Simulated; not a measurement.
# BeC2: a trial structure relaxed, part 2 of 3

Aim: relax BeC2 from this start, anatase type (I4_1/amd, No. 141), and see where it ends.

DFT PBE, scalar-relativistic, plane waves, PAW. Earlier steps stand in the parts before.

## 4. Relaxing cell and atoms (candidate A)

input.yaml reads:

```yaml
crystal:
  lattice:
    - [-1.2767218777, 1.2767218777, 6.6941998221]
    - [1.2767218777, -1.2767218777, 6.6941998221]
    - [1.2767218777, 1.2767218777, -6.6941998221]
  atoms:
    - { symbol: Be, position: [0.0, 0.0, 0.0] }
    - { symbol: Be, position: [0.75, 0.25, 0.5] }
    - { symbol: C, position: [0.1512602284, 0.1512602284, 0.0] }
    - { symbol: C, position: [0.9012602284, 0.4012602284, 0.5] }
    - { symbol: C, position: [0.5987397716, 0.0987397716, 0.5] }
    - { symbol: C, position: [0.8487397716, 0.8487397716, 0.0] }
basis:
  ecutwfc: 420
kpoints:
  mp_grid: { grid: [20, 20, 20] }
hamiltonian:
  xc: pbe
scf:
  occupations: { method: gaussian, width: 0.1 }
output:
  forces: true
  stress: true
  eigenvalues: true
  write_density: true
  write_potential: true
  elf: true
  volumetric_format: npy
relax:
  adjacent_minimum: "off"
  f_tol: 0.01
  max_steps: 80
  cell: { stress_tol: 0.05 }
```

The run is started by

```console
$ dft run input.yaml --threads 1 --pin off --max-ram 2560MiB --backend cpu --events-out ev --progress --plain --runs-dir out
```

Standard output:

```text
Warning: RAYON_NUM_THREADS=1 ignored (pool sized by the plan → 1); use --threads N
basis.fft_grid_basis auto: the FFT boxes are laid along the combinations [[1, -1, 0], [0, 1, 0], [1, 0, 1]] of the cell's own vectors, 3.611, 6.933 and 2.553 Å long. The dense box has 25×48×18 points. Along the cell's own vectors, as sized, it would have 48×48×48, 5.12 times as many. Of the 16 symmetry operations that the crystal satisfies within crystal.symmetry.tolerance (time reversal apart; of a slab, those that keep its plane) the dense box along the cell's own vectors carries 16, and the one as laid loses 15 of those. basis.fft_grid_basis: typed keeps the cell's own vectors: state it where this run's energies or levels are differenced outside the engine with another run's, or held beside a run that keeps those vectors. Those combinations have planes normal to reciprocal vector 3, as the cell's own vectors have. Each planar average written beside output.write_density, output.write_potential has a row for each plane of the box: 18. The volumetric files lie along those combinations, not along the cell's own vectors: a cube or XSF file states them, and fields.json those of NumPy files.
Engine: dft, x86_64-unknown-linux-gnu
Pseudopotentials: kind: paw
Pseudopotential: Be, paw, valence charge 2, recommended cutoff 420 eV (normal), Be.paw
Pseudopotential: C, paw, valence charge 4, recommended cutoff 420 eV (normal), C.paw
Functional definition: PBE
  parameter kappa = 0.804
  parameter beta = 0.06672455060314922
  exchange = pbe_x(kappa = kappa, mu = beta*pi^2/3)
  correlation = pbe_c(beta = beta)
Crystal: 6 atoms, lattice volume = 43.647 Å³
Basis set: ecut = 420 eV, 867 PW (Γ), FFT grids on a1−a2, a2, a1+a3, exchange–correlation on 50×96×36 points (8 copies of the dense FFT grid, shifted against one another)
Bands: 16, of which v1, the nominal top of the filled ones, is band 10 counted from 1 (9 counted from 0)
Symmetry: 16 space group operations
Space group: I41/amd (ITA 141), of the structure as read, at distance tolerance 3.5e-5 Å
k-points: 641 of 8000
Non-local potential: Be, projectors of the file, l = 0: 2, l = 1: 2, l = 2: 1
Non-local potential: C, projectors of the file, l = 0: 2, l = 1: 2, l = 2: 1
PAW form: soft (Blöchl's): semilocal exchange-correlation on the pseudo side does not see the compensation charge
PAW one-centre angular grid: Be, 110 points (default); XC on 64 Gauss nodes
PAW one-centre angular grid: C, 110 points (default); XC on 64 Gauss nodes
Initial density: superposition of atomic densities (neutral atoms: chi_scale 0, normalization atom), corrected by the library's trained network
Initial wavefunctions: pseudopotential atomic-orbital guess
Functional: x = pbe(κ = 0.804, μ = 0.2195149727645171), c = pbe(β = 0.06672455060314922)
SCF iter   1: F=—  HF=-1184.477234 eV  |F-HF|=—  |Δ(HF+E_count)|=         —  Δρ=8.70e-3  dr2=1.38e-2  ethr=1.77e-3  ⟨swp⟩=5.2  Hψ=58833  notcnv=0
preconditioner: auto → none  [metal: Δε(μ)=0.016 eV  Ē_g=13.334 eV  σ=0.100 eV  W_gap=0.09  n_scr=4 (ndim 8)  ℏωp=25.1 eV  f_vac=0.000  D(μ)=0.74/eV (n_scr^D=2)  sad-step TF]
SCF iter   2: F=—  HF=-1184.476439 eV  |F-HF|=—  |Δ(HF+E_count)|=   7.95e-4  Δρ=4.83e-3  dr2=4.37e-3  ethr=6.88e-5  ⟨swp⟩=1.0  Hψ=15514  notcnv=0
SCF iter   3: F=—  HF=-1184.476397 eV  |F-HF|=—  |Δ(HF+E_count)|=   4.22e-5  Δρ=4.72e-4  dr2=1.14e-4  ethr=2.19e-5  ⟨swp⟩=2.0  Hψ=14721  notcnv=0
SCF iter   4: F=—  HF=-1184.476373 eV  |F-HF|=—  |Δ(HF+E_count)|=   2.36e-5  Δρ=1.33e-4  dr2=4.06e-6  ethr=5.69e-7  ⟨swp⟩=2.1  Hψ=14395  notcnv=0
SCF iter   5: F=—  HF=-1184.476291 eV  |F-HF|=—  |Δ(HF+E_count)|=   8.21e-5  Δρ=2.24e-5  dr2=1.27e-7  ethr=2.03e-8  ⟨swp⟩=2.2  Hψ=15439  notcnv=0
SCF iter   6: F=-1184.476291 eV  HF=-1184.476291 eV  |F-HF|=4.08e-9  |Δ(HF+E_count)|=   2.51e-8  Δρ=5.20e-6  dr2=8.40e-9  ethr=5.00e-10  ⟨swp⟩=10.7  Hψ=64599  notcnv=0
SCF 1 converged in 6 iterations: F = -1184.476291 eV  dr2 = 8.40e-9
relax step   1: F+E_penalty+E_count = -1184.47629107 eV  Δ(F+E_penalty+E_count) = +0.000e0 eV  max|allowed force component| = 2.047e-1 eV/Å  Δτ_max = 0.0000 Å  P = +0.275 GPa  Ω = 43.647 Å³  (6 SCF iters, dr2 threshold 1.00e-7 eV, accepted)
Crystal: 6 atoms, lattice volume = 43.557 Å³
Basis set: ecut = 420 eV, 859 PW (Γ), FFT grids on a1−a2, a2, a1+a3, exchange–correlation on 50×96×36 points (8 copies of the dense FFT grid, shifted against one another)
Initial density: handed on by an earlier stage of this run
Initial wavefunctions: those handed on with the density
iter 1 solved again at ethr=1.41e-6 eV; its pass at ethr=3.10e-3 eV (dr2=2.81e-4 eV) is discarded
SCF iter   1: F=—  HF=-1184.482212 eV  |F-HF|=—  |Δ(HF+E_count)|=         —  Δρ=9.76e-4  dr2=3.02e-4  ethr=1.41e-6  ⟨swp⟩=2.9  Hψ=68712  notcnv=0
preconditioner: auto → none  [metal: Δε(μ)=0.005 eV  Ē_g=13.327 eV  σ=0.100 eV  W_gap=0.03  n_scr=4 (ndim 8)  ℏωp=25.2 eV  f_vac=0.000  D(μ)=0.61/eV (n_scr^D=2)]
SCF iter   2: F=—  HF=-1184.482057 eV  |F-HF|=—  |Δ(HF+E_count)|=   1.55e-4  Δρ=3.82e-4  dr2=2.99e-5  ethr=1.41e-6  ⟨swp⟩=2.8  Hψ=16924  notcnv=0
SCF iter   3: F=—  HF=-1184.482055 eV  |F-HF|=—  |Δ(HF+E_count)|=   1.55e-6  Δρ=8.22e-5  dr2=9.71e-7  ethr=1.50e-7  ⟨swp⟩=2.0  Hψ=16687  notcnv=0
iter 4 did not close the SCF: its close was put off for the readings that it lacked (scf_convergence_deferred on its scf_iter line)
SCF iter   4: F=-1184.482055 eV  HF=-1184.482055 eV  |F-HF|=8.34e-9  |Δ(HF+E_count)|=   3.64e-7  Δρ=8.34e-6  dr2=1.08e-8  ethr=4.85e-9  ⟨swp⟩=2.0  Hψ=16365  notcnv=0
iter 5 did not close the SCF: its close was put off for the readings that it lacked (scf_convergence_deferred on its scf_iter line)
SCF iter   5: F=-1184.482055 eV  HF=-1184.482055 eV  |F-HF|=1.19e-10  |Δ(HF+E_count)|=   9.13e-9  Δρ=9.73e-7  dr2=2.28e-10  ethr=5.42e-11  ⟨swp⟩=2.4  Hψ=15657  notcnv=0
SCF iter   6: F=-1184.482055 eV  HF=-1184.482055 eV  |F-HF|=1.14e-12  |Δ(HF+E_count)|=  1.53e-10  Δρ=8.52e-8  dr2=1.17e-12  ethr=1.14e-12  ⟨swp⟩=4.3  Hψ=47131  notcnv=0
SCF 2 converged in 6 iterations: F = -1184.482055 eV  dr2 = 1.17e-12
relax step   2: F+E_penalty+E_count = -1184.48205538 eV  Δ(F+E_penalty+E_count) = -5.764e-3 eV  max|allowed force component| = 1.006e-1 eV/Å  Δτ_max = 0.0015 Å  P = +0.845 GPa  Ω = 43.557 Å³  energy of the carried Pulay correction = +2.678e-4 eV  (6 SCF iters, dr2 threshold 6.00e-7 eV, accepted)
Crystal: 6 atoms, lattice volume = 43.894 Å³
iter 1 solved again at ethr=3.29e-6 eV; its pass at ethr=3.10e-3 eV (dr2=6.59e-4 eV) is discarded
SCF iter   1: F=—  HF=-1184.483148 eV  |F-HF|=—  |Δ(HF+E_count)|=         —  Δρ=1.31e-3  dr2=6.90e-4  ethr=3.29e-6  ⟨swp⟩=2.7  Hψ=68730  notcnv=0
preconditioner: auto → none  [metal: Δε(μ)=0.002 eV  Ē_g=13.234 eV  σ=0.100 eV  W_gap=0.01  n_scr=4 (ndim 8)  ℏωp=25.1 eV  f_vac=0.000  D(μ)=0.51/eV (n_scr^D=2)]
SCF iter   2: F=—  HF=-1184.482909 eV  |F-HF|=—  |Δ(HF+E_count)|=   2.39e-4  Δρ=5.13e-4  dr2=8.24e-5  ethr=3.29e-6  ⟨swp⟩=2.0  Hψ=16186  notcnv=0
SCF iter   3: F=—  HF=-1184.482814 eV  |F-HF|=—  |Δ(HF+E_count)|=   9.45e-5  Δρ=7.96e-5  dr2=9.52e-7  ethr=4.12e-7  ⟨swp⟩=2.2  Hψ=16731  notcnv=0
iter 4 did not close the SCF: its close was put off for the readings that it lacked (scf_convergence_deferred on its scf_iter line)
SCF iter   4: F=-1184.482815 eV  HF=-1184.482815 eV  |F-HF|=2.85e-8  |Δ(HF+E_count)|=   4.15e-7  Δρ=1.77e-5  dr2=5.15e-8  ethr=4.76e-9  ⟨swp⟩=2.5  Hψ=15837  notcnv=0
iter 5 did not close the SCF: its close was put off for the readings that it lacked (scf_convergence_deferred on its scf_iter line)
SCF iter   5: F=-1184.482815 eV  HF=-1184.482815 eV  |F-HF|=2.60e-10  |Δ(HF+E_count)|=   3.44e-8  Δρ=1.72e-6  dr2=6.17e-10  ethr=2.57e-10  ⟨swp⟩=2.7  Hψ=16264  notcnv=0
SCF iter   6: F=-1184.482815 eV  HF=-1184.482815 eV  |F-HF|=3.18e-12  |Δ(HF+E_count)|=  3.16e-10  Δρ=1.32e-7  dr2=4.61e-12  ethr=3.08e-12  ⟨swp⟩=4.4  Hψ=48189  notcnv=0
SCF 3 converged in 6 iterations: F = -1184.482815 eV  dr2 = 4.61e-12
relax step   3: F+E_penalty+E_count = -1184.48281468 eV  Δ(F+E_penalty+E_count) = -7.593e-4 eV  max|allowed force component| = 3.567e-2 eV/Å  Δτ_max = 0.0009 Å  P = -0.637 GPa  Ω = 43.894 Å³  energy of the carried Pulay correction = -7.305e-4 eV  (6 SCF iters, dr2 threshold 6.00e-7 eV, accepted)
[... 13 lines left out ...]
relax step   4: F+E_penalty+E_count = -1184.48374226 eV  Δ(F+E_penalty+E_count) = -9.276e-4 eV  max|allowed force component| = 3.090e-2 eV/Å  Δτ_max = 0.0019 Å  P = -0.107 GPa  Ω = 43.749 Å³  energy of the carried Pulay correction = -3.024e-4 eV  (6 SCF iters, dr2 threshold 6.00e-7 eV, accepted)
[... 13 lines left out ...]
relax step   5: F+E_penalty+E_count = -1184.48379156 eV  Δ(F+E_penalty+E_count) = -4.930e-5 eV  max|allowed force component| = 6.111e-4 eV/Å  Δτ_max = 0.0005 Å  P = -0.028 GPa  Ω = 43.744 Å³  energy of the carried Pulay correction = -2.897e-4 eV  (6 SCF iters, accepted)
[... 16 lines left out ...]
relax step   6: F+E_penalty+E_count = -1184.48426167 eV  Δ(F+E_penalty+E_count) = -4.701e-4 eV  max|allowed force component| = 8.076e-4 eV/Å  Δτ_max = 0.0000 Å  P = -0.014 GPa  Ω = 43.744 Å³  stress off target by 8.85e-2 GPa  SCF on the basis re-selected at this cell (its energy is not comparable with the rows above)  (8 SCF iters)
[... 14 lines left out ...]
relax step   7: F+E_penalty+E_count = -1184.48426099 eV  Δ(F+E_penalty+E_count) = +6.850e-7 eV  max|allowed force component| = 4.501e-4 eV/Å  Δτ_max = 0.0001 Å  P = -0.003 GPa  Ω = 43.746 Å³  energy of the carried Pulay correction = -7.673e-6 eV  (6 SCF iters, accepted)
iter 1 solved again at ethr=1.32e-7 eV; its pass at ethr=3.10e-3 eV (dr2=2.63e-5 eV) is discarded
SCF iter   1: F=—  HF=-1184.484343 eV  |F-HF|=—  |Δ(HF+E_count)|=         —  Δρ=2.37e-6  dr2=3.87e-10  ethr=1.32e-7  ⟨swp⟩=3.1  Hψ=86872  notcnv=0
eigensolver tolerance schedule: the retry pair's looser diagonalisation over-reported the residual by 68072.97 of it (diagonalisation noise at an unbounded share of the residual, at the tolerance the schedule requests for it); recorded, not acted on — ethr = c·dr2/N_el stays at c = 1.0e-1
preconditioner: auto → none  [metal: Δε(μ)=0.005 eV  Ē_g=13.260 eV  σ=0.100 eV  W_gap=0.03  n_scr=4 (ndim 8)  ℏωp=25.1 eV  f_vac=0.000  D(μ)=0.50/eV (n_scr^D=2)]
SCF iter   2: F=—  HF=-1184.484268 eV  |F-HF|=—  |Δ(HF+E_count)|=   7.47e-5  Δρ=1.45e-6  dr2=1.27e-10  ethr=1.93e-12  ⟨swp⟩=3.8  Hψ=24943  notcnv=0
iter 3 did not close the SCF: its close was put off for the readings that it lacked (scf_convergence_deferred on its scf_iter line)
SCF iter   3: F=-1184.484268 eV  HF=-1184.484268 eV  |F-HF|=2.08e-10  |Δ(HF+E_count)|=  3.55e-10  Δρ=8.76e-7  dr2=4.33e-11  ethr=1.00e-12  ⟨swp⟩=1.0  Hψ=10256  notcnv=0
iter 4 did not close the SCF: its close was put off for the readings that it lacked (scf_convergence_deferred on its scf_iter line)
SCF iter   4: F=-1184.484268 eV  HF=-1184.484268 eV  |F-HF|=2.27e-13  |Δ(HF+E_count)|=  2.18e-10  Δρ=3.83e-8  dr2=2.78e-13  ethr=1.00e-12  ⟨swp⟩=2.0  Hψ=16307  notcnv=0
iter 5 did not close the SCF: its close was put off for the readings that it lacked (scf_convergence_deferred on its scf_iter line)
SCF iter   5: F=-1184.484268 eV  HF=-1184.484268 eV  |F-HF|=4.55e-13  |Δ(HF+E_count)|=  2.27e-13  Δρ=1.75e-8  dr2=4.67e-14  ethr=1.00e-12  ⟨swp⟩=1.0  Hψ=10256  notcnv=0
iter 6 did not close the SCF: its close was put off for the readings that it lacked (scf_convergence_deferred on its scf_iter line)
SCF iter   6: F=-1184.484268 eV  HF=-1184.484268 eV  |F-HF|=0.00e0  |Δ(HF+E_count)|=  4.55e-13  Δρ=7.34e-9  dr2=5.11e-15  ethr=1.00e-12  ⟨swp⟩=1.0  Hψ=10256  notcnv=0
SCF iter   7: F=-1184.484268 eV  HF=-1184.484268 eV  |F-HF|=6.82e-13  |Δ(HF+E_count)|=  2.27e-13  Δρ=3.77e-9  dr2=1.45e-15  ethr=1.00e-12  ⟨swp⟩=2.2  Hψ=27983  notcnv=0
SCF 8 converged in 7 iterations: F = -1184.484268 eV  dr2 = 1.45e-15
relax step   8: F+E_penalty+E_count = -1184.48426809 eV  Δ(F+E_penalty+E_count) = -7.106e-6 eV  max|allowed force component| = 4.575e-4 eV/Å  Δτ_max = 0.0000 Å  P = -0.003 GPa  Ω = 43.746 Å³  stress off target by 4.15e-3 GPa  SCF on the basis re-selected at this cell (its energy is not comparable with the rows above)  (7 SCF iters)
basis re-selected at this cell: Δ(F+E_penalty+E_count) = -7.106e-6 eV, ΔP = +0.000 GPa vs the last step (what re-selecting the basis moved, of the pressure what is left beyond the Pulay correction that the steps carried, after the strain that the cell walked since its last selection, with what the two solves' SCF thresholds leave and, on support functions, any second-order correction that the steps lacked; it is no measure of the basis error at this ecutwfc). This SCF's stress stands 4.15e-3 GPa from its target on what of the cell is left free (relax.cell.stress_tol is 5.00e-2 GPa) and its largest allowed force component is 4.58e-4 eV/Å (relax.f_tol is 1.00e-2 eV/Å): within both
SCF converged after 7 iterations
Free energy (F): -1184.484268 eV
Harris-Foulkes:  -1184.484268 eV  (|F-HF|=6.82e-13)
Internal energy: -1184.481750 eV  (E = F + TS)
E sigma→0 (E₀):  -1184.483009 eV
Entropy (-TS):   -0.002518 eV (-0.420 meV/atom)
Fermi energy:    9.444680 eV
--- Per-component energies (eV) ---
  E_band       = 28.301918
  E_kinetic    = 401.971906
  E_local      = -426.496084  (includes V_loc(G=0)·N_el)
  E_nonlocal   = 116.622388
  E_hartree    = 122.061565
  E_xc         = -231.247263
  E_vxc        = -279.244048  (∫ρ·V_xc dr)
  E_paw        = -515.361902  (= ΣΔE_a)
  E_vpaw       = -28.675404  (= ΣTr[D̂ρ^β])
  E_aug_tail   = 0.000029  (compensation charges beyond the density's cutoff)
  E_ewald      = -652.032389
  E_smearing   = -0.002518  (= −TS)
  E_closure    = -0.000000  (closes the sum)
  Σ components = -1184.484268   (vs F -1184.484268, Δ=0.00e0)
--- Forces (eV/Å), atoms counted from 1 ---
  atom   1  Be     0.00000000     0.00000000    -0.00000000
  atom   2  Be    -0.00000000     0.00000000     0.00000000
  atom   3  C      0.00000000     0.00000000    -0.00045750
  atom   4  C     -0.00000000     0.00000000    -0.00045750
  atom   5  C     -0.00000000     0.00000000     0.00045750
  atom   6  C      0.00000000     0.00000000     0.00045750
  max |Σ_I F_I| component: 2.78e-17 eV/Å
--- Stress (GPa, compression-positive) ---
       -0.004150       0.000000       0.000000
        0.000000      -0.004150       0.000000
        0.000000       0.000000      -0.000495
  P = ⅓ Tr σ = -0.0029 GPa (-0.029 kbar)
--- Band table (eV; the first three rows and the last of 641) ---
  k-point 0: bands = ["-9.2916", "-8.8414", "-1.7823", "1.3507", "3.4284", "3.4284", "5.0498", "7.5610", "7.5610", "10.6626", "14.4890", "14.9225", "16.4370", "16.4370", "16.7136", "16.7136"]
  k-point 1: bands = ["-9.2131", "-8.7667", "-1.6999", "1.4054", "3.2333", "3.2350", "5.0324", "7.3744", "7.4654", "10.5312", "14.7679", "15.0926", "16.0877", "16.3152", "16.4876", "16.5462"]
  k-point 2: bands = ["-8.9793", "-8.5444", "-1.4538", "1.5478", "2.7090", "2.7379", "4.9524", "6.8859", "7.2543", "10.1344", "15.0284", "15.2532", "15.4971", "16.1150", "16.1429", "16.6003"]
  k-point 640: bands = ["-9.0819", "-9.0819", "-0.5803", "-0.5803", "3.4233", "3.4233", "7.5958", "7.5958", "7.9685", "7.9685", "14.7008", "14.7008", "15.3097", "15.3097", "18.4278", "18.4278"]
--- Relaxed structure (6 steps of the walk, 6 accepted, 2 SCFs on fresh bases) ---
  F+E_penalty+E_count = -1184.48426809 eV   max|allowed force component| = 4.575e-4 eV/Å   (the final SCF, on the basis selected at the relaxed cell)
  cell:  # Å, volume = 43.7462 Å³
    - [-1.2711962525102949, 1.2711962525102949, 6.767919413911343]
    - [1.2711962525102949, -1.2711962525102949, 6.767919413911343]
    - [1.2711962525102949, 1.2711962525102949, -6.767919413911343]
  atoms:
    - { symbol: Be, position: [9.447750053639858e-21, 9.447750053639876e-21, 5.126529637895384e-35] }
    - { symbol: Be, position: [0.75, 0.25, 0.49999999999999994] }
    - { symbol: C, position: [0.1514032656422809, 0.1514032656422809, -8.242742978429841e-35] }
    - { symbol: C, position: [0.9014032656422809, 0.401403265642281, 0.5] }
    - { symbol: C, position: [0.5985967343577191, 0.09859673435771912, 0.49999999999999994] }
    - { symbol: C, position: [0.8485967343577192, 0.8485967343577192, -1.5450162290817485e-34] }
```

Run time: 3.8 min. Hardware: 1 thread of Intel Xeon 6975P-C (Granite Rapids), shared host; peak memory 0.7 GiB.

Step by step:

| step | E - E(step 1) (eV/cell) | largest force component (eV/Å) | pressure (GPa) | volume (Å³) |
| --- | --- | --- | --- | --- |
| 1 | 0.0000 | 0.2047 | 0.27 | 43.65 |
| 2 | -0.0058 | 0.1006 | 0.84 | 43.56 |
| 3 | -0.0065 | 0.0357 | -0.64 | 43.89 |
| 4 | -0.0075 | 0.0309 | -0.11 | 43.75 |
| 5 | -0.0075 | 0.0006 | -0.03 | 43.74 |
| 6 | -0.0080 | 0.0008 | -0.01 | 43.74 |
| 7 | -0.0080 | 0.0004 | 0.00 | 43.75 |
| 8 | -0.0080 | 0.0005 | 0.00 | 43.75 |

Step 1 is the start. Steps 6, 8 each repeat the geometry before them on a plane-wave basis chosen anew, so the energy can jump there without any move.

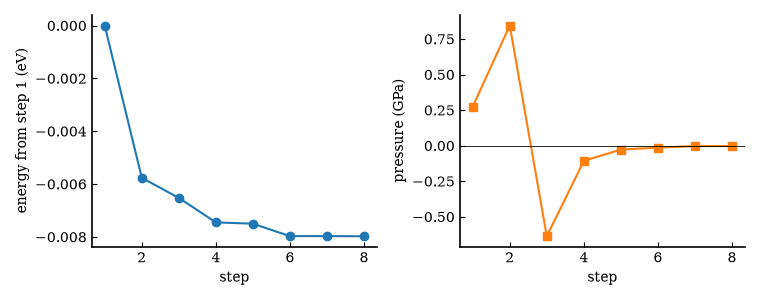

Energy and pressure along the relaxation.

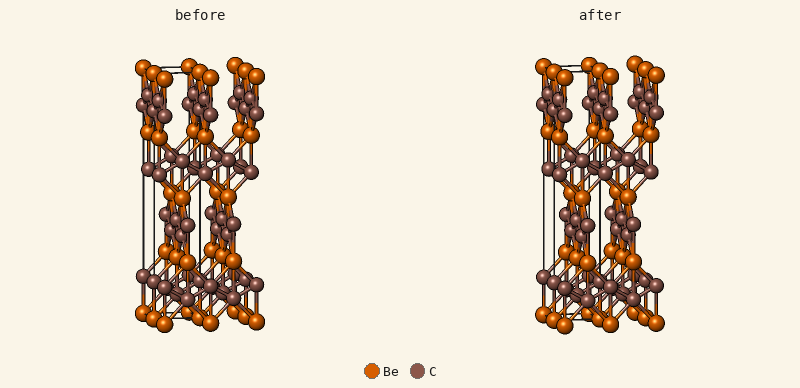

Before and after, at one scale.

Lengths and angles in the start's conventional setting:

|  | before | after | change |
| --- | --- | --- | --- |
| a (Å) | 2.553 | 2.542 | -0.4 % |
| b (Å) | 2.553 | 2.542 | -0.4 % |
| c (Å) | 13.388 | 13.536 | +1.1 % |
| volume (Å³/atom) | 7.27 | 7.29 | +0.2 % |
| shortest distance (Å) | 1.458 | 1.458 | +0.1 % |
| space group (0.01 Å) | I4_1/amd | I4_1/amd | same |

Forces and stress were held to the start's 16 operations: a distortion of lower symmetry was not tested.

The maps below are laid out on this run's own conventional cell (a, b, c = 2.542, 2.542, 13.536 Å).

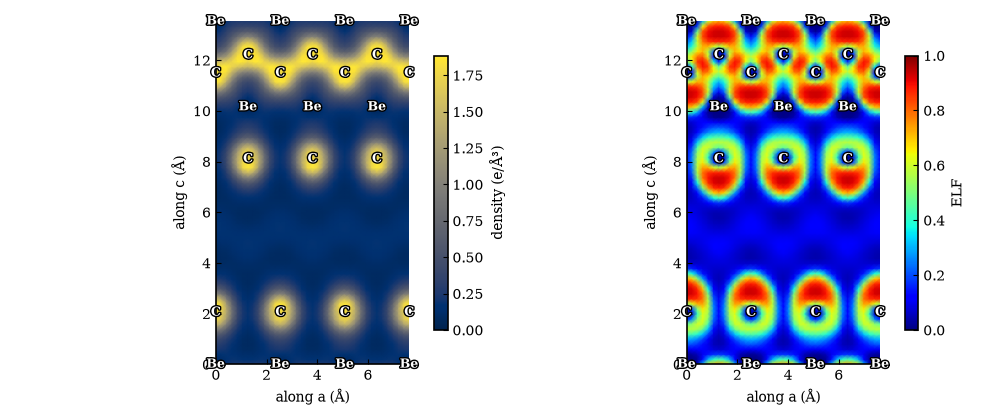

Density (left) and ELF (right) in a lattice plane of the grid's cell (edges 2.54 and 13.54 Å, at 0.000 of the third edge), which holds Be and C. Only atoms in the plane are labelled. Both are smooth fields of the valence electrons: close to the nuclei they are not physical.

Outside the cores ELF peaks at 0.93 beside C, off the lines to its neighbours, 0.7 Å from C; 0.89 on the C–C line, 0.7 Å from C.

## 5. Stability test: the unmoved cell on a coarse mesh (candidate A)

input.yaml reads:

```yaml
crystal:
  lattice:
    - [0.0, -2.542392505, 0.0]
    - [2.542392505, 0.0, 0.0]
    - [-1.2711962525, 1.2711962525, 6.7679194139]
  atoms:
    - { symbol: Be, position: [0.0, 0.0, 0.0] }
    - { symbol: Be, position: [0.75, 0.25, 0.5] }
    - { symbol: C, position: [0.1514032656, 0.1514032656, 0.3028065313] }
    - { symbol: C, position: [0.9014032656, 0.4014032656, 0.8028065313] }
    - { symbol: C, position: [0.5985967344, 0.0985967344, 0.1971934687] }
    - { symbol: C, position: [0.8485967344, 0.8485967344, 0.6971934687] }
basis:
  ecutwfc: 420
kpoints:
  mp_grid: { grid: [10, 10, 10] }
hamiltonian:
  xc: pbe
scf:
  occupations: { method: gaussian, width: 0.1 }
output:
  forces: true
  stress: true
  eigenvalues: true
```

The run is started by

```console
$ dft run input.yaml --threads 1 --pin off --max-ram 2560MiB --backend cpu --events-out ev --progress --plain --runs-dir out
```

Standard output, shortened:

```text
Warning: RAYON_NUM_THREADS=1 ignored (pool sized by the plan → 1); use --threads N
[...]
[... 4 set-up lines as earlier in the session ...]
[...]
Crystal: 6 atoms, lattice volume = 43.746 Å³
[...]
  atom   6  C      0.00000000     0.00000000    -0.07929314
[...]
--- Stress (GPa, compression-positive) ---
        0.011342       0.000000       0.000000
        0.000000       0.011342       0.000000
        0.000000       0.000000       0.554242
  P = ⅓ Tr σ = 0.1923 GPa (1.923 kbar)
--- Band table (eV; the first three rows and the last of 102) ---
  k-point 0: bands = ["-9.2949", "-8.8459", "-1.7752", "1.3560", "3.4261", "3.4261", "5.0557", "7.5549", "7.5549", "10.6683", "14.4852", "14.9169", "16.4378", "16.4378", "16.7203", "16.7203"]
[...]
```

It took 3.8 s on 1 thread of Intel Xeon 6975P-C (Granite Rapids), shared host; peak memory 0.35 GiB.

(Part 2 of 3 ends here.)
